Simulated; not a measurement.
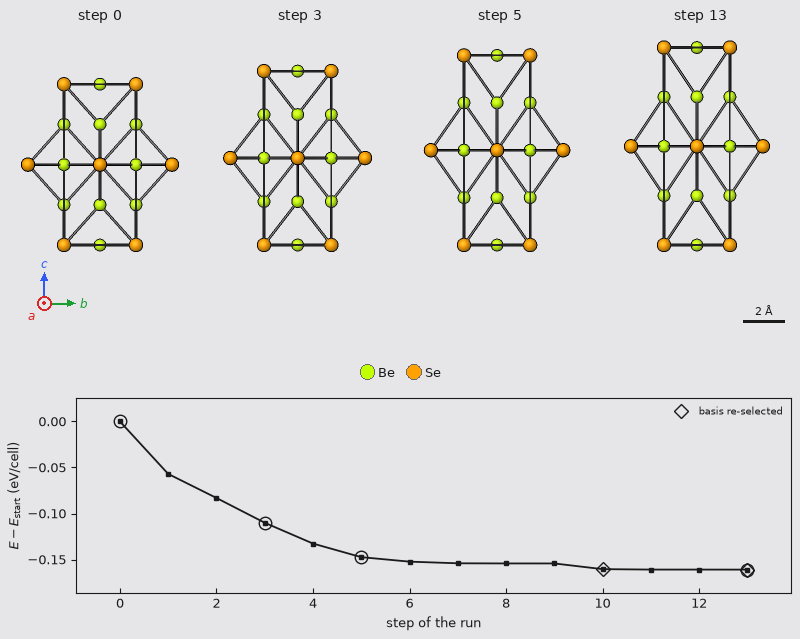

Frames of a relaxation of crystalline Be₃Se (built on the TiAl3 (D0_22)_139 type), marked on the history of the run. The picture is a ball-and-stick view of the conventional cell (2 times the calculation's cell), seen along the a axis. Lengths and directions refer to the drawn axes.

Case: TiAl3 (D0_22) type (I4/mmm, No. 139).

Method: DFT PBE, scalar-relativistic, plane waves, PAW. Set-up: plane-wave cutoff 420 eV; k-point mesh 18 × 18 × 18; occupations gaussian; smearing width 0.1 eV; no spin polarisation; cell and atoms relaxed; force threshold 0.01 eV/Å; at most 80 steps.

Q: Describe the path.

A: After 11 accepted moves (13 points after the start) the energy has fallen by 0.161 eV per cell of the calculation. All forces vanish by symmetry, so only the cell relaxes. The pressure goes from −3.91 to −0.02 GPa. At 2 points the geometry stayed and the basis and grid were re-selected for the new cell (energy shift of 6.2 meV per cell of the calculation at most each time). The atoms keep their places relative to the cell (all moves are under 0.005 Å). The drawn cell changes as follows: a = b 3.529 → 3.231 Å (−8.4 %), c 7.883 → 9.680 Å (+22.8 %); the volume changes by +3.0 %. Near-neighbour distances that change, for instance: Be–Se 2.645 → 2.910 Å, Be–Se 2.495 → 2.285 Å. The space group stays I4/mmm (No. 139). The run took 5.4 min on 1 thread of Arm Neoverse V2 (shared host), peak memory 0.63 GiB. Energy changes below include the shifts from bases selected anew. From step 0 to 3: volume −5.3 %, energy −0.110 eV per cell of the calculation. From step 3 to 5: volume +5.1 %, energy −37.4 meV per cell of the calculation. From step 5 to 13: volume +3.5 %, energy −13.5 meV per cell of the calculation.

```json
{"step": "0", "E − E(0), meV/atom": "0.00", "pressure, GPa": "-3.91", "volume, Å³/atom": "12.270", "note": ""}
{"step": "1", "E − E(0), meV/atom": "-14.25", "pressure, GPa": "0.13", "volume, Å³/atom": "11.645", "note": ""}
{"step": "2", "E − E(0), meV/atom": "-20.78", "pressure, GPa": "1.46", "volume, Å³/atom": "11.516", "note": ""}
{"step": "3", "E − E(0), meV/atom": "-27.51", "pressure, GPa": "1.74", "volume, Å³/atom": "11.620", "note": ""}
{"step": "4", "E − E(0), meV/atom": "-33.16", "pressure, GPa": "-0.40", "volume, Å³/atom": "12.090", "note": ""}
{"step": "5", "E − E(0), meV/atom": "-36.86", "pressure, GPa": "0.82", "volume, Å³/atom": "12.212", "note": ""}
{"step": "6", "E − E(0), meV/atom": "-38.08", "pressure, GPa": "0.66", "volume, Å³/atom": "12.530", "note": ""}
{"step": "7", "E − E(0), meV/atom": "-38.52", "pressure, GPa": "-0.04", "volume, Å³/atom": "12.530", "note": ""}
{"step": "8", "E − E(0), meV/atom": "-38.56", "pressure, GPa": "0.00", "volume, Å³/atom": "12.561", "note": ""}
{"step": "9", "E − E(0), meV/atom": "-38.57", "pressure, GPa": "0.00", "volume, Å³/atom": "12.553", "note": ""}
{"step": "10", "E − E(0), meV/atom": "-40.11", "pressure, GPa": "0.16", "volume, Å³/atom": "12.553", "note": "same geometry, new basis"}
{"step": "11", "E − E(0), meV/atom": "-40.23", "pressure, GPa": "0.04", "volume, Å³/atom": "12.616", "note": ""}
{"step": "12", "E − E(0), meV/atom": "-40.23", "pressure, GPa": "-0.02", "volume, Å³/atom": "12.633", "note": ""}
{"step": "13", "E − E(0), meV/atom": "-40.24", "pressure, GPa": "-0.02", "volume, Å³/atom": "12.633", "note": "same geometry, new basis"}
```
